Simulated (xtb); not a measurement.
Polarizability calculation of CH7O2Si2

The run: polarizability calculation of CH7O2Si2, multiplicity 2, SMILES O[SiH]C[SiH2]O. Method and program: PTB (xtb 6.7.1 later snapshot).

The geometry comes from this level: PBE0-D4/def2-TZVP.

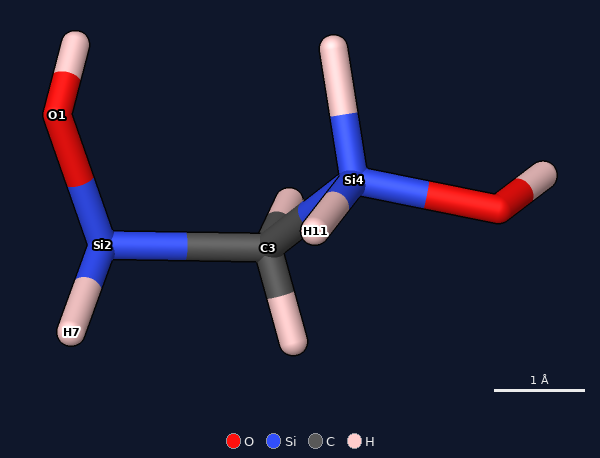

Fig. 1: The input geometry (stick view, seen at a tilt; atoms are numbered from 1 in the order of the input).

Summary

| quantity | value |
| --- | --- |
| outcome | converged |
| electrons treated | 31 |
| dipole moment | 3.51 D |
| hardware | 1 thread of Arm Neoverse N1, 24 GiB of memory available, shared host |
| peak memory | 0.077 GiB |

Remarks

Further notes kept with the run: no spin polarisation: high-spin states lie too high.

Input (mol.xyz)
```
12
CH7O2Si2
O      0.729100     2.017700     1.342100
Si    -0.071900     0.662600     1.859300
C     -0.793200    -0.318600     0.430500
Si     0.406100    -0.503400    -0.992200
O     -0.062600    -1.640100    -2.093900
H      0.245900     2.642900     0.799800
H      0.978200    -0.141000     2.548100
H     -1.051900    -1.310000     0.821100
H     -1.721100     0.144100     0.078300
H      0.546500     0.826900    -1.650000
H      1.722000    -0.970100    -0.498600
H     -0.849900    -1.466200    -2.610500
```

Launched with:
```bash
xtb mol.xyz --alpha -c 0 -u 1 --ptb > xtb.out 2> xtb.err
```

Log
```
* xtb version 6.7.1
   ID    Z sym.   atoms
    1    8 O      1, 5
    2   14 Si     2, 4
    3    6 C      3
    4    1 H      6-12

           -------------------------------------------------
          |                Calculation Setup                |
           -------------------------------------------------

          program call               : xtb mol.xyz --alpha -c 0 -u 1 --ptb
          coordinate file            : mol.xyz
          omp threads                :                     1

           -------------------------------------------------
          |                      P T B                      |
           -------------------------------------------------

                              @@@ @

          ...................................................
          :                      SETUP                      :
          :.................................................:
          :  # atomic orbitals                 100          :
          :  # shells                           46          :
          :  # electrons                        31          :
          :  # open shells                       1          :
          :  max. iterations                     2          :
          :  Hamiltonian                       PTB          :
          :  PC potential                    false          :
          :  electronic temp.          300.0000000     K    :
          :  -> integral cutoff          0.2500000E+02      :
          :  verbosity level                     2          :
          ...................................................

          --- Calculation progress: ---
              1st iteration...
              2nd iteration...
          --- Two-step SCF done. ---

           -------------------------------------------------
          |                Property Printout                |
           -------------------------------------------------

    * Orbital Energies and Occupations

         #    Occupation            Energy/Eh            Energy/eV
      -------------------------------------------------------------
         1        2.0000           -1.1549720             -31.4284
       ...           ...                  ...                  ...
         4        2.0000           -0.7131178             -19.4049
         5        2.0000           -0.6880927             -18.7240
         6        2.0000           -0.5700993             -15.5132
         7        2.0000           -0.5615967             -15.2818
         8        2.0000           -0.5455663             -14.8456
         9        2.0000           -0.5121074             -13.9352
        10        2.0000           -0.4986049             -13.5677
        11        2.0000           -0.4880335             -13.2801
        12        2.0000           -0.4786184             -13.0239
        13        2.0000           -0.4167993             -11.3417
        14        2.0000           -0.4031115             -10.9692
        15        2.0000           -0.3751107             -10.2073
        16        1.0000           -0.1111511              -3.0246 (HOMO)
        17                          0.1247660               3.3951 (LUMO)
        18                          0.1843660               5.0169
        19                          0.1941085               5.2820
        20                          0.2295762               6.2471
        21                          0.2510017               6.8301
        22                          0.2773115               7.5460
        23                          0.2854937               7.7687
        24                          0.3113994               8.4736
        25                          0.3361330               9.1466
        26                          0.3549091               9.6576
        27                          0.3852992              10.4845
       ...                                ...                  ...
       100                        191.9387437            5222.9191
      -------------------------------------------------------------
                  HL-Gap            0.2359171 Eh            6.4196 eV
             Fermi-level            0.0000000 Eh            0.0000 eV

    * Atomic partial charges (q)     Shell populations (p)
    ------------------------------------------------------------------------------------
      #  sym   q                     1          2          3          4          5
    ------------------------------------------------------------------------------------
      1  O    -0.34263               1.09556    0.38087    3.48696    1.34314    0.03610
      2  Si    0.63855               0.71525    0.22788    1.58577    0.41872    0.41384
      3  C    -0.43937               0.59104    0.31110    2.22512    1.15313    0.15898
      4  Si    0.62844               0.60331    0.17046    1.65055    0.40178    0.54546
      5  O    -0.31554               1.09072    0.37909    3.47410    1.34013    0.03150
      6  H     0.02755               0.55327    0.10276    0.31642
      7  H    -0.08011               0.75033    0.24643    0.08335
      8  H     0.00406               0.67033    0.14975    0.17586
      9  H     0.00245               0.67141    0.15142    0.17472
     10  H    -0.08531               0.78182    0.24366    0.05983
     11  H    -0.07407               0.77823    0.23740    0.05843
     12  H     0.03597               0.55577    0.08879    0.31947
    ------------------------------------------------------------------------------------
      total:   0.00000

Wiberg/Mayer (AO) data.
largest (>0.10) Wiberg bond orders for each atom

 ---------------------------------------------------------------------------
     #   Z sym  total        # sym  WBO       # sym  WBO       # sym  WBO
 ---------------------------------------------------------------------------
     1   8      2.074 --     6      1.072     2      0.958
     2  14      2.777 --     1      0.958     3      0.921     7      0.885
     3   6      3.993 --     8      1.041     9      1.039     2      0.921
                             4      0.902
     4  14      3.698 --     5      0.948    11      0.938    10      0.916
                             3      0.902
     5   8      2.074 --    12      1.064     4      0.948
     6   1      1.141 --     1      1.072
     7   1      1.003 --     2      0.885
     8   1      1.116 --     3      1.041
     9   1      1.117 --     3      1.039
    10   1      1.030 --     4      0.916
    11   1      1.051 --     4      0.938
    12   1      1.113 --     5      1.064
 ---------------------------------------------------------------------------

Topologies differ in total number of bonds
Writing topology from bond orders to xtbtopo.mol

 --------------------------------------
    Molecular dipole moment (a.u.)
    X        Y        Z
 --------------------------------------
   -1.2954   0.3185  -0.3526
 --------------------------------------
    Total dipole moment (a.u. / Debye):
    1.3798   3.5070

 --------------------------------------
    Molecular quadrupole tensor: (a.u.)
         X         Y         Z
    X    0.8556
    Y   -5.9262    0.0320
    Z    5.4143  -13.5610   -0.8876

 --------------------------------------
    Numerical polarizability tensor: (a.u.)
         X         Y         Z
    X   60.6469    3.0657    6.8490
    Y    3.0657   69.1823    7.5843
    Z    6.8490    7.5843   78.4764
 --------------------------------------
    Total isotropic dipole polarizability (a.u. / Å³):
   69.4352  10.2892

------------------------------------------------------------------------
------------------------------------------------------------------------
 total:
 *  cpu-time:     0 d,  0 h,  0 min,  0.066 sec
 * ratio c/w:     0.999 speedup
 SCF:
 *  cpu-time:     0 d,  0 h,  0 min,  0.064 sec
 * ratio c/w:     0.999 speedup
```

Standard error
```
normal termination of xtb
```
